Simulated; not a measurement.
GeH4ClF: several calculations on one system

**1. Relaxation**

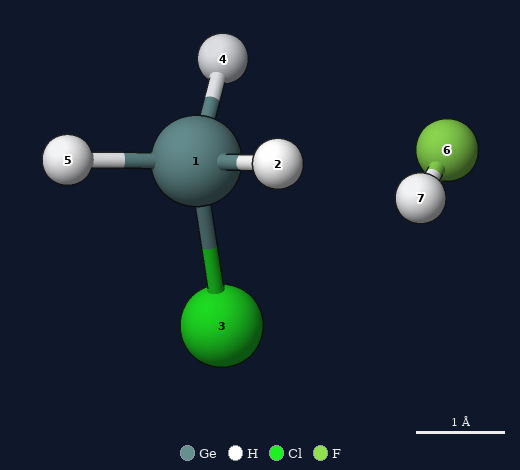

This is the input geometry for a relaxation of GeH$_{4}$ClF. Style: ball-and-stick. Shown at a tilt.

The run was meant to prepare an end point of a later path (reaction) calculation, from a guessed geometry; whether the relaxed structure still is that end point isn't judged here.

Theory: RKS PBE/def2-SVP.

Input
```yaml
crystal:
  periodic: [false, false, false]
  atoms:
    - { symbol: Ge, position_ang: [-0.125169, -0.159355, -0.074852] }
    - { symbol: H, position_ang: [-0.051101, -0.13126, 1.47393] }
    - { symbol: Cl, position_ang: [1.927556, -0.30459, -0.798645] }
    - { symbol: H, position_ang: [-0.790772, 1.095608, -0.667416] }
    - { symbol: H, position_ang: [-0.840877, -1.458819, -0.52736] }
    - { symbol: F, position_ang: [0.960335, 2.096724, 1.360949] }
    - { symbol: H, position_ang: [1.149528, 1.268591, 1.743394] }
basis:
  gaussian: { orbitals: def2-SVP }
hamiltonian:
  xc: pbe
relax:
  f_tol: 0.03
  max_steps: 50
```

Command:
```bash
dft run input.yaml --threads 2 --pin off --max-ram 3072MiB --backend cpu --events-out ev --progress --plain --runs-dir out
```

> What does the optimiser find from here?

The atom that moves furthest after the best rigid fit is H7 (0.92 Å). By element the largest moves are H 0.92 Å, Cl 0.51 Å, F 0.20 Å, Ge 0.20 Å. Near-neighbour distances that change, for instance: Ge1–Cl3 2.181 → 2.219 Å, F6–H7 0.932 → 0.948 Å, Ge1–H2 1.551 → 1.541 Å. Among the angles between lasting bonds that change: H2–Ge1–H5 109.2° → 112.1°, Cl3–Ge1–H4 109.5° → 106.7°, Cl3–Ge1–H5 106.4° → 104.2°. The energy falls by 0.258 eV in 10 accepted moves (11 points after the start). The largest force component goes from 0.42 to 0.027 eV/Å. The line search rejected the trial step at point 2 of the run, counted from 0.

Final geometry:

```xyz
7

Ge   -0.2788   -0.2347    0.0280
H    -0.4847   -0.4408    1.5409
Cl    1.9116   -0.1330   -0.3149
H    -0.8737    1.0789   -0.5151
H    -0.7366   -1.4642   -0.7947
F     1.0451    2.0592    1.5419
H     1.6465    1.5415    1.0241
```

The end point in the same view:

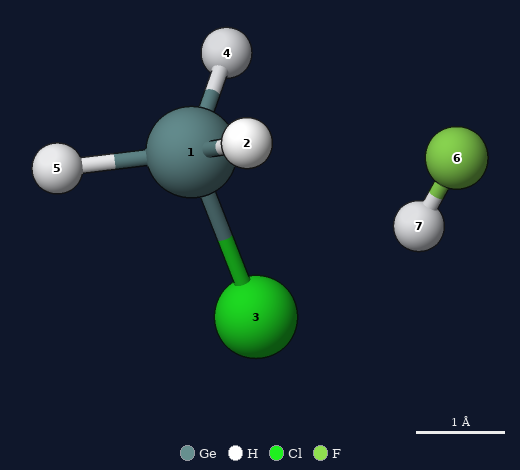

**2. Relaxation**

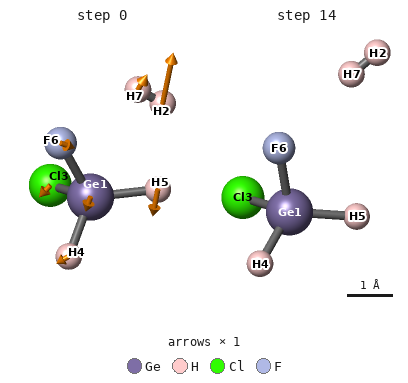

The structure of GeH₄ClF before (left) and after (right) a relaxation, at one scale. The orange arrows give the displacements, at their true length.

A ball-and-stick model, seen from a free direction.

The run was meant to prepare an end point of a later path (reaction) calculation, from a guessed geometry; whether the relaxed structure still is that end point isn't judged here.

Method: RKS PBE/def2-SVP. Set-up: no spin polarisation; force threshold 0.03 eV/Å; at most 50 steps.

Question: Summarise the run.

Answer: The atom that moves furthest after the best rigid fit is H2 (1.35 Å). Largest moves by element: H 1.35 Å, F 0.41 Å, Ge 0.40 Å, Cl 0.39 Å. Near-neighbour distances that change, for instance: H2–H7 0.720 → 0.770 Å, Ge1–F6 1.718 → 1.759 Å, Ge1–H5 1.536 → 1.545 Å, Ge1–Cl3 2.167 → 2.162 Å. Bond angles that change, for instance: H5–Ge1–F6 111.6° → 106.9°. After 13 accepted moves (14 points after the start) the energy has fallen by 25.3 kJ/mol. The largest force component goes from 1.8 to 0.017 eV/Å. The line search rejected the trial step at point 7 of the run, counted from 0. The forces were under the threshold at step 6 (counted from 0), but the run went on from there. The run took 19 s on 2 threads of Arm Neoverse V1, with other jobs on the host, peak memory 0.12 GiB.

**3. Path**

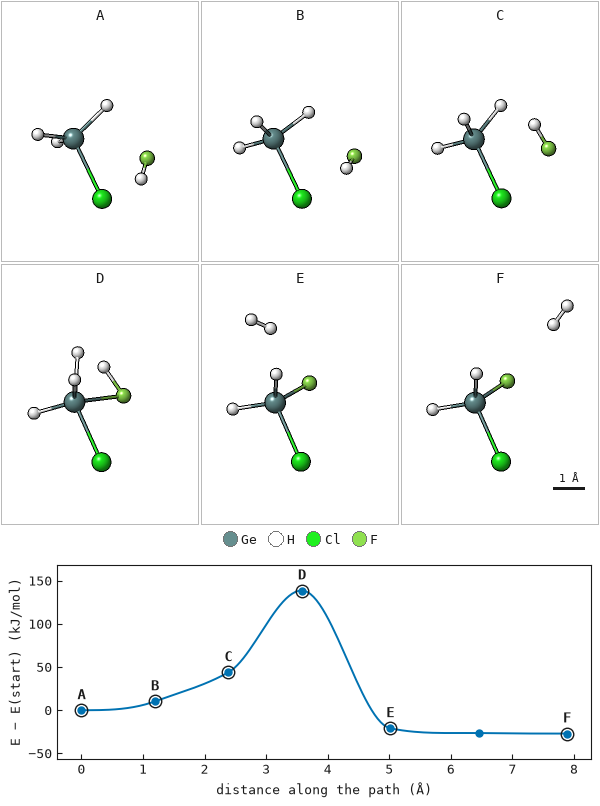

NEB run on GeH4ClF. Images are numbered from 0 (start) to 6 (end). Frames A to F are images 0, 1, 2, 3, 4, 6. Style: ball-and-stick. Shown from a free direction.

Level of theory: RKS PBE/def2-SVP.

The input:
```yaml
crystal:
  periodic: [false, false, false]
  atoms:
    - { symbol: Ge, position_ang: [-0.273929, -0.228327, 0.008731] }
    - { symbol: H, position_ang: [-0.581989, -0.37704, 1.510941] }
    - { symbol: Cl, position_ang: [1.935947, -0.200796, -0.194911] }
    - { symbol: H, position_ang: [-0.792578, 1.082529, -0.613437] }
    - { symbol: H, position_ang: [-0.715868, -1.471397, -0.802111] }
    - { symbol: F, position_ang: [1.020434, 2.07693, 1.530887] }
    - { symbol: H, position_ang: [1.637482, 1.524999, 1.069899] }
basis:
  gaussian: { orbitals: def2-SVP }
hamiltonian:
  xc: pbe
neb:
  order_check: false
  images: 5
  f_tol: 0.03
  max_iterations: 60
  final_atoms:
    - { symbol: Ge, position_ang: [0.18976047, 0.27335223, -0.80485745] }
    - { symbol: H, position_ang: [0.19580216, 0.35530444, 3.59531589] }
    - { symbol: Cl, position_ang: [2.08315439, -0.29711008, -1.67806627] }
    - { symbol: H, position_ang: [-0.57503237, 1.17331323, -1.79991503] }
    - { symbol: H, position_ang: [-0.52906125, -0.99240277, -0.2872712] }
    - { symbol: F, position_ang: [0.54993355, 1.26855667, 0.60039487] }
    - { symbol: H, position_ang: [0.31494206, 0.62588427, 2.88439819] }
  initial_path:
    images:
      - { positions_ang: [[-0.273929, -0.228327, 0.008731], [-0.581989, -0.37704, 1.510941], [1.935947, -0.200796, -0.194911], [-0.792578, 1.082529, -0.613437], [-0.715868, -1.471397, -0.802111], [1.020434, 2.07693, 1.530887], [1.637482, 1.524999, 1.069899]] }
      - { positions_ang: [[-0.17338342, -0.15292604, -0.00114256], [-0.43947292, -0.23584723, 1.63053831], [2.01791074, -0.15592942, -0.31483125], [-0.73471005, 1.14318113, -0.62047613], [-0.70374273, -1.40216353, -0.72651148], [1.02650304, 1.90348628, 1.24185253], [1.23639434, 1.30709681, 1.30056959]] }
      - { positions_ang: [[-0.07283785, -0.07752507, -0.01101612], [-0.29695684, -0.09465446, 1.75013563], [2.09987448, -0.11106284, -0.43475151], [-0.67684211, 1.20383326, -0.62751527], [-0.69161747, -1.33293006, -0.65091197], [1.03257208, 1.73004256, 0.95281806], [0.83530669, 1.08919462, 1.53124018]] }
      - { positions_ang: [[0.02770773, -0.00212411, -0.02088968], [-0.15444076, 0.04653831, 1.86973294], [2.18183823, -0.06619626, -0.55467176], [-0.61897416, 1.26448538, -0.6345544], [-0.6794922, -1.26369659, -0.57531245], [1.03864113, 1.55659884, 0.66378359], [0.43421903, 0.87129243, 1.76191077]] }
      - { positions_ang: [[0.08172531, 0.08970134, -0.28221227], [-0.03769312, 0.14946035, 2.44492726], [2.14894362, -0.14316753, -0.9291366], [-0.6043269, 1.23409467, -1.02300795], [-0.62934855, -1.17326532, -0.4792987], [0.8757386, 1.46058478, 0.64265401], [0.39446004, 0.78948971, 2.13607324]] }
      - { positions_ang: [[0.13574289, 0.18152678, -0.54353486], [0.07905452, 0.25238239, 3.02012158], [2.116049, -0.2201388, -1.30360143], [-0.58967964, 1.20370395, -1.41146149], [-0.5792049, -1.08283404, -0.38328495], [0.71283607, 1.36457073, 0.62152444], [0.35470105, 0.70768699, 2.51023571]] }
      - { positions_ang: [[0.18976047, 0.27335223, -0.80485745], [0.19580216, 0.35530444, 3.59531589], [2.08315439, -0.29711008, -1.67806627], [-0.57503237, 1.17331323, -1.79991503], [-0.52906125, -0.99240277, -0.2872712], [0.54993355, 1.26855667, 0.60039487], [0.31494206, 0.62588427, 2.88439819]] }
```

Launched with:
```bash
dft run input.yaml --threads 2 --pin off --max-ram 3072MiB --backend cpu --events-out ev --progress --plain --runs-dir out
```

### Read off the barrier and say what moves.

Breaking: F–H (0.95 → 2.38 Å), Ge–H (1.54 → 4.40 Å). Forming: F–Ge (3.05 → 1.76 Å), H–H (2.96 → 0.77 Å). The highest point, image 3, lies 138.8 kJ/mol above the start and 165.7 kJ/mol above the end; the end is at −27.0 kJ/mol relative to the start. The band is converged. At the top, the vibrational analysis gives one imaginary mode (828i cm⁻¹), as a transition state must have.

Cost: 2.4 min on 2 threads of Arm Neoverse V1, with other jobs on the host, peak memory 0.12 GiB.
